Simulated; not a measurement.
# I on Ca(100): change of the work function, part 2 of 6

How does I on the top site change the work function of Ca(100) as the layer fills?

Plane-wave DFT, PBE, built-in PAW (the session's first sound run).

So far, work function, upper face (eV): step 2 (the clean slab) 2.75.

### Step 3. Adsorbate added, k-mesh 3×3×1, coverage 0.111 ML

System of this step: Ca36I (I/Ca(100)). The cell holds 37 atoms: 36 Ca and 1 I. Its edges and angles: a = 11.837 Å, b = 11.837 Å, c = 29.451 Å, α = 90.0°, β = 90.0°, γ = 90.0°. Vacuum lies along c.

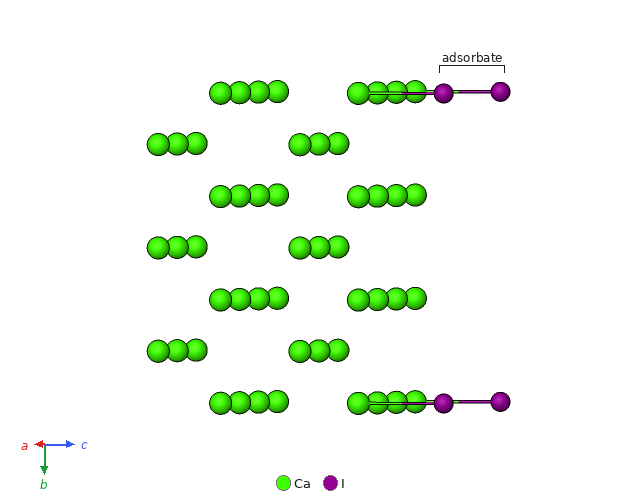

The cell of this step (calcium green, iodine purple). Some periodic images of atoms are drawn too.

The clean slab as it ended is repeated in the plane and the adsorbate is set on one face; the cell's size fixes the coverage, and the k-mesh shrinks with it to keep the sampling density about even. Adsorbate and upper layers relax, since the dipole depends on the height.

File input.yaml:

```yaml
crystal:
  lattice:
    - [11.836967517, 0.0, 0.0]
    - [0.0, 11.836967517, 0.0]
    - [0.0, 0.0, 29.4507538703]
  atoms:
    - { symbol: Ca, position: [0.1666666667, 0.1666666667, 0.3055948938] }
    - { symbol: Ca, position: [0.0, 0.0, 0.4003293108] }
    - { symbol: Ca, position: [0.1666666667, 0.1666666667, 0.4924669071] }
    - { symbol: Ca, position: [0.0, 0.0, 0.5820989828] }
    - { symbol: Ca, position: [0.1666666667, 0.5, 0.3055948938] }
    - { symbol: Ca, position: [0.0, 0.3333333333, 0.4003293108] }
    - { symbol: Ca, position: [0.1666666667, 0.5, 0.4924669071] }
    - { symbol: Ca, position: [0.0, 0.3333333333, 0.5820989828] }
    - { symbol: Ca, position: [0.1666666667, 0.8333333333, 0.3055948938] }
    - { symbol: Ca, position: [0.0, 0.6666666667, 0.4003293108] }
    - { symbol: Ca, position: [0.1666666667, 0.8333333333, 0.4924669071] }
    - { symbol: Ca, position: [0.0, 0.6666666667, 0.5820989828] }
    - { symbol: Ca, position: [0.5, 0.1666666667, 0.3055948938] }
    - { symbol: Ca, position: [0.3333333333, 0.0, 0.4003293108] }
    - { symbol: Ca, position: [0.5, 0.1666666667, 0.4924669071] }
    - { symbol: Ca, position: [0.3333333333, 0.0, 0.5820989828] }
    - { symbol: Ca, position: [0.5, 0.5, 0.3055948938] }
    - { symbol: Ca, position: [0.3333333333, 0.3333333333, 0.4003293108] }
    - { symbol: Ca, position: [0.5, 0.5, 0.4924669071] }
    - { symbol: Ca, position: [0.3333333333, 0.3333333333, 0.5820989828] }
    - { symbol: Ca, position: [0.5, 0.8333333333, 0.3055948938] }
    - { symbol: Ca, position: [0.3333333333, 0.6666666667, 0.4003293108] }
    - { symbol: Ca, position: [0.5, 0.8333333333, 0.4924669071] }
    - { symbol: Ca, position: [0.3333333333, 0.6666666667, 0.5820989828] }
    - { symbol: Ca, position: [0.8333333333, 0.1666666667, 0.3055948938] }
    - { symbol: Ca, position: [0.6666666667, 0.0, 0.4003293108] }
    - { symbol: Ca, position: [0.8333333333, 0.1666666667, 0.4924669071] }
    - { symbol: Ca, position: [0.6666666667, 0.0, 0.5820989828] }
    - { symbol: Ca, position: [0.8333333333, 0.5, 0.3055948938] }
    - { symbol: Ca, position: [0.6666666667, 0.3333333333, 0.4003293108] }
    - { symbol: Ca, position: [0.8333333333, 0.5, 0.4924669071] }
    - { symbol: Ca, position: [0.6666666667, 0.3333333333, 0.5820989828] }
    - { symbol: Ca, position: [0.8333333333, 0.8333333333, 0.3055948938] }
    - { symbol: Ca, position: [0.6666666667, 0.6666666667, 0.4003293108] }
    - { symbol: Ca, position: [0.8333333333, 0.8333333333, 0.4924669071] }
    - { symbol: Ca, position: [0.6666666667, 0.6666666667, 0.5820989828] }
    - { symbol: I, position: [0.0, 0.0, 0.6944051062] }
kpoints:
  mp_grid: { grid: [3, 3, 1] }
hamiltonian:
  xc: pbe
scf:
  occupations: { method: fermi_dirac, width: 0.1 }
  convergence: { dr2_threshold: 1.0e-08 }
efield:
  axis: 3
  dipole_correction: true
  ramp_position: 0.97
  ramp_width: 0.06
relax:
  f_tol: 0.02
  max_steps: 60
  constraints:
    - { sites: [0, 1, 4, 5, 8, 9, 12, 13, 16, 17, 20, 21, 24, 25, 28, 29, 32, 33] }
output:
  bader: true
  write_potential: true
  write_density: true
  volumetric_format: npy
```

Started as:

```bash
$ dft run input.yaml --threads 4 --pin off --max-ram 12288MiB --backend cpu --events-out ev --progress --plain --runs-dir out
```

Numbers of over 12 decimals in the logs are rounded to 6 here.

What it wrote:

```text
[...]
Crystal: 37 atoms, lattice volume = 4126.457 Å³
Basis set: ecut = 420 eV, 80659 PW (Γ), exchange–correlation on 160×160×400 points (8 copies of the dense FFT grid, shifted against one another)
Bands: 227, of which v1, the nominal top of the filled ones, is band 189 counted from 1 (188 counted from 0)
Symmetry: 8 space group operations
[...]
k-points: 3 of 9
[...]
SCF iter   1: F=—  HF=-72914.654965 eV  |F-HF|=—  |Δ(HF+E_count)|=         —  Δρ=1.66e-3  dr2=2.93e0  ethr=1.77e-3  p=-0.685 e·Å  D=-3.00e-2 V/Å  ΔV_dip=0.88 eV  dr2_dipole=4.03e-1  V_vac-E_F(+/−)=3.51/2.62 eV  ⟨swp⟩=23.7  Hψ=5917  notcnv=0
[...]
SCF iter  10: F=-72914.485784 eV  HF=-72914.485784 eV  |F-HF|=7.17e-9  |Δ(HF+E_count)|=   2.69e-8  Δρ=2.45e-7  dr2=5.36e-9  ethr=2.65e-12  p=-0.720 e·Å  D=-3.16e-2 V/Å  ΔV_dip=0.93 eV  dr2_dipole=1.88e-11  V_vac-E_F(+/−)=3.73/2.80 eV  ⟨swp⟩=9.3  Hψ=5907  notcnv=0
SCF 1 converged in 10 iterations: F = -72914.485784 eV  dr2 = 5.36e-9
[...]
relax step   1: F+E_penalty+E_count = -72914.48578440 eV  Δ(F+E_penalty+E_count) = +0.000e0 eV  max|allowed force component| = 9.310e-1 eV/Å  Δτ_max = 0.0000 Å  (10 SCF iters, accepted)
[...]
SCF iter   9: F=-72914.611619 eV  HF=-72914.611619 eV  |F-HF|=1.99e-9  |Δ(HF+E_count)|=   1.75e-8  Δρ=2.21e-7  dr2=4.32e-9  ethr=2.65e-12  p=-0.613 e·Å  D=-2.69e-2 V/Å  ΔV_dip=0.79 eV  dr2_dipole=2.87e-10  V_vac-E_F(+/−)=3.59/2.80 eV  ⟨swp⟩=19.0  Hψ=7463  notcnv=0
SCF 2 converged in 9 iterations: F = -72914.611619 eV  dr2 = 4.32e-9
relax step   2: F+E_penalty+E_count = -72914.61161927 eV  Δ(F+E_penalty+E_count) = -1.258e-1 eV  max|allowed force component| = 7.432e-1 eV/Å  Δτ_max = 0.1399 Å  (9 SCF iters, accepted)
SCF iter   1: F=—  HF=-72914.766025 eV  |F-HF|=—  |Δ(HF+E_count)|=         —  Δρ=1.18e-3  dr2=2.01e-1  ethr=3.41e-4  p=-0.613 e·Å  D=-2.69e-2 V/Å  ΔV_dip=0.79 eV  dr2_dipole=3.36e-2  V_vac-E_F(+/−)=3.59/2.80 eV  ⟨swp⟩=18.0  Hψ=3387  notcnv=0
[...]
SCF iter   9: F=-72914.714487 eV  HF=-72914.714487 eV  |F-HF|=4.07e-9  |Δ(HF+E_count)|=   4.15e-8  Δρ=4.47e-7  dr2=9.16e-9  ethr=2.65e-12  p=-0.456 e·Å  D=-2.00e-2 V/Å  ΔV_dip=0.59 eV  dr2_dipole=2.58e-10  V_vac-E_F(+/−)=3.39/2.80 eV  ⟨swp⟩=13.0  Hψ=6462  notcnv=0
SCF 3 converged in 9 iterations: F = -72914.714487 eV  dr2 = 9.16e-9
relax step   3: F+E_penalty+E_count = -72914.71448662 eV  Δ(F+E_penalty+E_count) = -1.029e-1 eV  max|allowed force component| = 3.400e-1 eV/Å  Δτ_max = 0.1947 Å  (9 SCF iters, accepted)
[...]
relax step   4: F+E_penalty+E_count = -72914.72340331 eV  Δ(F+E_penalty+E_count) = -8.917e-3 eV  max|allowed force component| = 1.285e-1 eV/Å  Δτ_max = 0.0644 Å  (9 SCF iters, accepted)
SCF iter   1: F=—  HF=-72914.727635 eV  |F-HF|=—  |Δ(HF+E_count)|=         —  Δρ=1.14e-4  dr2=1.74e-3  ethr=4.39e-6  p=-0.484 e·Å  D=-2.12e-2 V/Å  ΔV_dip=0.62 eV  dr2_dipole=1.28e-4  V_vac-E_F(+/−)=3.42/2.80 eV  ⟨swp⟩=17.3  Hψ=3139  notcnv=0
[...]
SCF iter   7: F=-72914.725517 eV  HF=-72914.725517 eV  |F-HF|=6.69e-9  |Δ(HF+E_count)|=   5.23e-8  Δρ=2.29e-7  dr2=5.27e-9  ethr=2.65e-12  p=-0.468 e·Å  D=-2.05e-2 V/Å  ΔV_dip=0.60 eV  dr2_dipole=1.66e-10  V_vac-E_F(+/−)=3.40/2.80 eV  ⟨swp⟩=12.3  Hψ=5055  notcnv=0
SCF 5 converged in 7 iterations: F = -72914.725517 eV  dr2 = 5.27e-9
relax step   5: F+E_penalty+E_count = -72914.72551733 eV  Δ(F+E_penalty+E_count) = -2.114e-3 eV  max|allowed force component| = 1.856e-2 eV/Å  Δτ_max = 0.0226 Å  (7 SCF iters, accepted)
NSCF: frozen V_eff on 3 k-points
[...]
SCF converged after 7 iterations
Free energy (F): -72914.725517 eV
[...]
Internal energy: -72913.244405 eV  (E = F + TS)
E sigma→0 (E₀):  -72913.984961 eV
Entropy (-TS):   -1.481112 eV (-40.030 meV/atom)
Fermi energy:    0.053880 eV
Dipole field:    D = -0.020539 V/Å  (p = -0.468371 e·Å, saw-weighted, corrected)
Work function:   Φ+ = 3.4048 eV   Φ− = 2.7999 eV
[...]
--- Forces (eV/Å), atoms counted from 1 ---
  atom   1  Ca     0.00158912     0.00158912     0.12461539
  atom   2  Ca    -0.00000000     0.00000000    -0.13288130
  atom   3  Ca     0.00157837     0.00157837    -0.00247818
  atom   4  Ca    -0.00000000     0.00000000     0.01358233
  atom   5  Ca    -0.00118424     0.00000000     0.12018363
  atom   6  Ca     0.00000000     0.00747843    -0.12981626
  atom   7  Ca    -0.00021753     0.00000000    -0.00017296
  atom   8  Ca     0.00000000    -0.00387654     0.00434738
  atom   9  Ca     0.00158912    -0.00158912     0.12461539
  atom  10  Ca     0.00000000    -0.00747843    -0.12981626
  atom  11  Ca     0.00157837    -0.00157837    -0.00247818
  atom  12  Ca     0.00000000     0.00387654     0.00434738
  atom  13  Ca     0.00000000    -0.00118424     0.12018363
  atom  14  Ca     0.00747843     0.00000000    -0.12981626
  atom  15  Ca     0.00000000    -0.00021753    -0.00017296
  atom  16  Ca    -0.00387654     0.00000000     0.00434738
  atom  17  Ca     0.00000000     0.00000000     0.12968379
  atom  18  Ca     0.00023119     0.00023119    -0.11432145
  atom  19  Ca     0.00000000     0.00000000    -0.00003029
  atom  20  Ca     0.00094253     0.00094253    -0.00031519
  atom  21  Ca     0.00000000     0.00118424     0.12018363
  atom  22  Ca     0.00023119    -0.00023119    -0.11432145
  atom  23  Ca     0.00000000     0.00021753    -0.00017296
  atom  24  Ca     0.00094253    -0.00094253    -0.00031519
  atom  25  Ca    -0.00158912     0.00158912     0.12461539
  atom  26  Ca    -0.00747843     0.00000000    -0.12981626
  atom  27  Ca    -0.00157837     0.00157837    -0.00247818
  atom  28  Ca     0.00387654     0.00000000     0.00434738
  atom  29  Ca     0.00118424     0.00000000     0.12018363
  atom  30  Ca    -0.00023119     0.00023119    -0.11432145
  atom  31  Ca     0.00021753     0.00000000    -0.00017296
  atom  32  Ca    -0.00094253     0.00094253    -0.00031519
  atom  33  Ca    -0.00158912    -0.00158912     0.12461539
  atom  34  Ca    -0.00023119    -0.00023119    -0.11432145
  atom  35  Ca    -0.00157837    -0.00157837    -0.00247818
  atom  36  Ca    -0.00094253    -0.00094253    -0.00031519
  atom  37  I     -0.00000000     0.00000000    -0.01855902
  max |Σ_I F_I| component: 3.50e-5 eV/Å
--- Band table (eV) ---
  k-point 0: bands = [... 185 lower, 0.0101, 0.0390, 0.0390, 0.0477, 0.1579, 0.1585, 0.1586, 0.1586, ... 34 higher]
  k-point 1: bands = [... 185 lower, 0.0263, 0.0673, 0.0727, 0.1122, 0.1122, 0.1394, 0.1457, 0.3197, ... 34 higher]
  k-point 2: bands = [... 185 lower, -0.1583, -0.0900, -0.0284, -0.0220, -0.0097, 0.0389, 0.0427, 0.1743, ... 34 higher]
--- Relaxed structure (5 steps of the walk, 5 accepted, 0 SCFs on fresh bases) ---
  F+E_penalty+E_count = -72914.72551733 eV   max|allowed force component| = 1.856e-2 eV/Å
  atoms:
    - { symbol: Ca, position: [0.166667, 0.166667, 0.305595] }
    - { symbol: Ca, position: [0.0, 0.0, 0.4003293108] }
    - { symbol: Ca, position: [0.167020, 0.167020, 0.493028] }
    - { symbol: Ca, position: [0, 0.0, 0.584071] }
    - { symbol: Ca, position: [0.166667, 0.500000, 0.305595] }
    - { symbol: Ca, position: [0.0, 0.333333, 0.4003293108] }
    - { symbol: Ca, position: [0.165551, 0.500000, 0.493679] }
    - { symbol: Ca, position: [0, 0.331569, 0.584877] }
    - { symbol: Ca, position: [0.166667, 0.833333, 0.305595] }
    - { symbol: Ca, position: [0.0, 0.666667, 0.4003293108] }
    - { symbol: Ca, position: [0.167020, 0.832980, 0.493028] }
    - { symbol: Ca, position: [0, 0.668431, 0.584877] }
    - { symbol: Ca, position: [0.500000, 0.166667, 0.305595] }
    - { symbol: Ca, position: [0.333333, 0.0, 0.4003293108] }
    - { symbol: Ca, position: [0.500000, 0.165551, 0.493679] }
    - { symbol: Ca, position: [0.331569, 0, 0.584877] }
    - { symbol: Ca, position: [0.500000, 0.500000, 0.305595] }
    - { symbol: Ca, position: [0.333333, 0.333333, 0.4003293108] }
    - { symbol: Ca, position: [0.500000, 0.500000, 0.492701] }
    - { symbol: Ca, position: [0.334108, 0.334108, 0.582930] }
    - { symbol: Ca, position: [0.500000, 0.833333, 0.305595] }
    - { symbol: Ca, position: [0.333333, 0.666667, 0.4003293108] }
    - { symbol: Ca, position: [0.500000, 0.834449, 0.493679] }
    - { symbol: Ca, position: [0.334108, 0.665892, 0.582930] }
    - { symbol: Ca, position: [0.833333, 0.166667, 0.305595] }
    - { symbol: Ca, position: [0.666667, 0.0, 0.4003293108] }
    - { symbol: Ca, position: [0.832980, 0.167020, 0.493028] }
    - { symbol: Ca, position: [0.668431, 0, 0.584877] }
    - { symbol: Ca, position: [0.833333, 0.500000, 0.305595] }
    - { symbol: Ca, position: [0.666667, 0.333333, 0.4003293108] }
    - { symbol: Ca, position: [0.834449, 0.500000, 0.493679] }
    - { symbol: Ca, position: [0.665892, 0.334108, 0.582930] }
    - { symbol: Ca, position: [0.833333, 0.833333, 0.305595] }
    - { symbol: Ca, position: [0.666667, 0.666667, 0.4003293108] }
    - { symbol: Ca, position: [0.832980, 0.832980, 0.493028] }
    - { symbol: Ca, position: [0.665892, 0.665892, 0.582930] }
    - { symbol: I, position: [0, 0.0, 0.683190] }
--- Bader charges: 37 sites ---
  site symbol  charge [e]  shift [e]
     0     Ca     -0.2414     0.0000
     1     Ca      0.1950     0.0000
     2     Ca      0.2846     0.0000
     3     Ca      0.6075     0.0001
     4     Ca     -0.2425     0.0000
     5     Ca      0.2114     0.0000
     6     Ca      0.2699     0.0000
     7     Ca     -0.2840     0.0000
     8     Ca     -0.2414     0.0000
     9     Ca      0.2114     0.0000
    10     Ca      0.2846     0.0000
    11     Ca     -0.2840     0.0000
    12     Ca     -0.2425     0.0000
    13     Ca      0.2114     0.0000
    14     Ca      0.2699     0.0000
    15     Ca     -0.2840     0.0000
    16     Ca     -0.2272     0.0000
    17     Ca      0.2508     0.0000
    18     Ca      0.2854     0.0000
    19     Ca     -0.2526     0.0000
    20     Ca     -0.2425     0.0000
    21     Ca      0.2508     0.0000
    22     Ca      0.2699     0.0000
    23     Ca     -0.2526     0.0000
    24     Ca     -0.2414     0.0000
    25     Ca      0.2114     0.0000
    26     Ca      0.2846     0.0000
    27     Ca     -0.2840     0.0000
    28     Ca     -0.2425     0.0000
    29     Ca      0.2508     0.0000
    30     Ca      0.2699     0.0000
    31     Ca     -0.2526     0.0000
    32     Ca     -0.2413     0.0000
    33     Ca      0.2508     0.0000
    34     Ca      0.2846     0.0000
    35     Ca     -0.2526     0.0000
    36      I     -0.8456     0.0001
  estimated error of the sums over rays = 7.3e-4 e
```

Elapsed: 12 min, on 4 threads of Arm Neoverse V2, shared host; peak memory 11 GiB.

Relaxation path:

```tsv
step	energy less that of the first step (eV)	largest force component (eV/Å)
1	0.0000	0.9310
2	-0.1258	0.7432
3	-0.2287	0.3400
4	-0.2376	0.1285
5	-0.2397	0.0186
```

The run keeps the 8 symmetry operations that it works with, so distortions that break them were not tested.

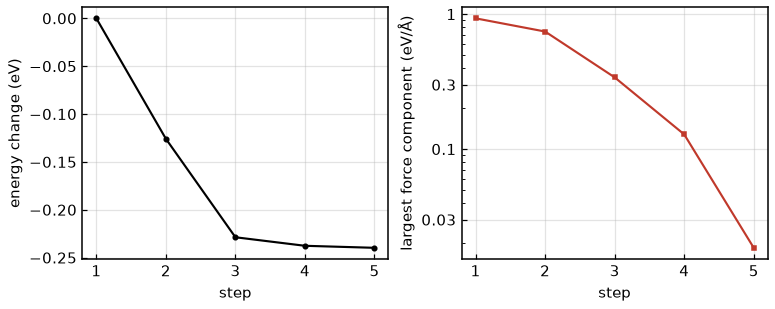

Energy and largest force along the relaxation.

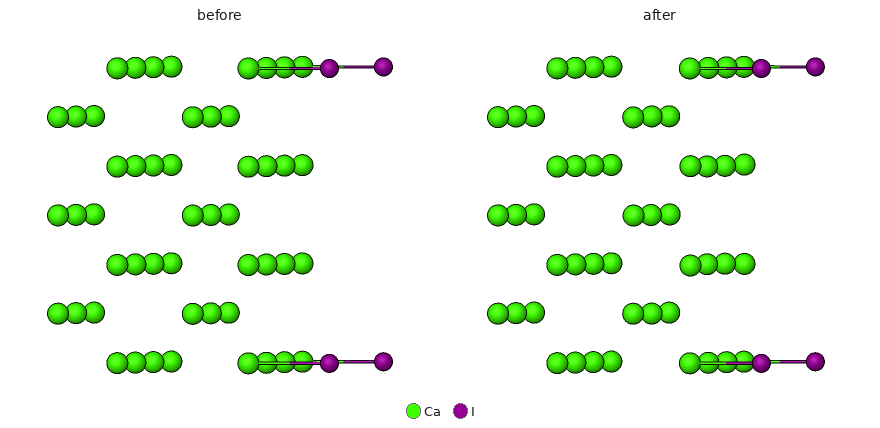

The structure before and after the relaxation, drawn at the same scale.

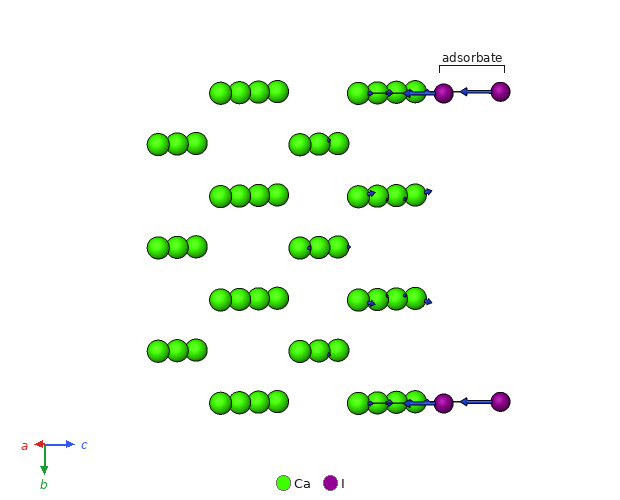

Displacements in the relaxation, exaggerated; the longest in the cell stands for 0.33 Å. Some periodic images of atoms are drawn too.

The atoms that moved most (Å):

```tsv
atom	dx	dy	dz	length
I37	0.000	0.000	-0.330	0.330
Ca8	0.000	-0.021	0.082	0.084
Ca16	-0.021	0.000	0.082	0.084
Ca12	0.000	0.021	0.082	0.084
Ca28	0.021	0.000	0.082	0.084
Ca4	0.000	0.000	0.058	0.058
Ca15	0.000	-0.013	0.036	0.038
Ca7	-0.013	0.000	0.036	0.038
```

The relaxed structure:

```xyz
37
Lattice="11.8370 0.0000 0.0000 0.0000 11.8370 0.0000 0.0000 0.0000 29.4508" Properties=species:S:1:pos:R:3
Ca    1.9728    1.9728    9.0000
Ca    0.0000    0.0000   11.7900
Ca    1.9770    1.9770   14.5201
Ca    0.0000    0.0000   17.2013
Ca    1.9728    5.9185    9.0000
Ca    0.0000    3.9457   11.7900
Ca    1.9596    5.9185   14.5392
Ca    0.0000    3.9248   17.2251
Ca    1.9728    9.8641    9.0000
Ca    0.0000    7.8913   11.7900
Ca    1.9770    9.8600   14.5201
Ca    0.0000    7.9122   17.2251
Ca    5.9185    1.9728    9.0000
Ca    3.9457    0.0000   11.7900
Ca    5.9185    1.9596   14.5392
Ca    3.9248    0.0000   17.2251
Ca    5.9185    5.9185    9.0000
Ca    3.9457    3.9457   11.7900
Ca    5.9185    5.9185   14.5104
Ca    3.9548    3.9548   17.1677
Ca    5.9185    9.8641    9.0000
Ca    3.9457    7.8913   11.7900
Ca    5.9185    9.8773   14.5392
Ca    3.9548    7.8821   17.1677
Ca    9.8641    1.9728    9.0000
Ca    7.8913    0.0000   11.7900
Ca    9.8600    1.9770   14.5201
Ca    7.9122    0.0000   17.2251
Ca    9.8641    5.9185    9.0000
Ca    7.8913    3.9457   11.7900
Ca    9.8773    5.9185   14.5392
Ca    7.8821    3.9548   17.1677
Ca    9.8641    9.8641    9.0000
Ca    7.8913    7.8913   11.7900
Ca    9.8600    9.8600   14.5201
Ca    7.8821    7.8821   17.1677
I     0.0000    0.0000   20.1205
```

This step gave:

- energy at zero smearing: -72913.9850 eV
- work function, upper face: 3.405 eV
- work function, lower face: 2.800 eV
- dipole along the normal: -0.4684 e·Å
- step between the vacuum levels: 0.6049 eV

Running mean over 2.79 Å of the planar mean; the ramp of the sawtooth is left out. Electron's electrostatic potential energy less the Fermi level against z:

```tsv
z (Å)	electron's electrostatic potential energy less the Fermi level (eV)
4	2.79
6	2.56
8	-1.82
10	-2.87
12	-2.80
14	-2.83
16	-3.23
18	-2.30
20	2.39
22	3.25
24	3.40
26	3.40
```

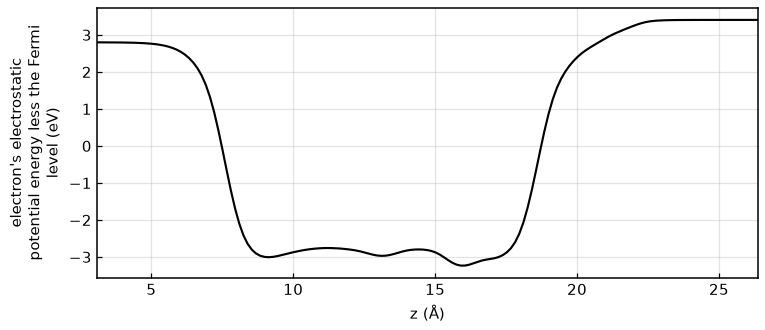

Electron's electrostatic potential energy less the Fermi level, plotted against z.

The relaxation took 5 steps and lowered the energy by 0.24 eV; the largest force on the free atoms ends at 0.019 eV/Å.

The covered face has 3.40 eV, +0.66 eV against the clean one; the bare back face has moved by +0.02 eV, a measure of how thin the slab is.

(Part 2 of 6 ends here.)

[Logs are printed without paths, hosts, clocks, repeated set-up lines and the standing remarks that a program may print on its own settings, such as how far it seeks lower states.]

[Hosts, paths, dates, database ids (printed as entryN), source tags and the programs' standing remarks are cut or masked in the printed files.]

[Maps of the electrostatic potential energy from the program leave out the sawtooth potential of an applied field or a dipole correction, so their vacuum need not be flat; planar profiles and work functions include it.]
